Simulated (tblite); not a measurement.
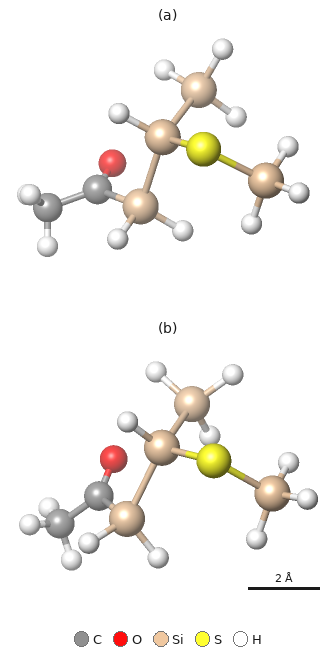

The structure of C2H12OSSi4 before (top) and after (bottom) a relaxation, at one scale.

The picture is a ball-and-stick view, seen at a tilt.

Level of theory: tblite 0.8.0, GFN2-xTB geometry optimisation, gas phase. 

**Describe what moved and what it gained.**

The largest move after the best rigid fit is that of an H atom, 1.06 Å. Largest moves by element: H 1.06 Å, O 0.87 Å, Si 0.71 Å, C 0.55 Å, S 0.30 Å. Near-neighbour distances that change, for instance: C–Si 1.877 → 1.926 Å, S–Si 2.158 → 2.195 Å, Si–Si 2.299 → 2.334 Å, H–Si 1.488 → 1.457 Å. Among the angles between lasting bonds that change: Si–Si–H 109.1° → 125.4°, C–Si–Si 107.2° → 96.6°, C–Si–H 112.4° → 104.0°. Among other motions, groups turn about C–Si by about 40°, Si–Si by about 25°. After 242 geometry steps the energy has fallen by 8.32 kcal/mol. The run took 5.7 s on 1 thread of Arm Neoverse N1, on a shared host.
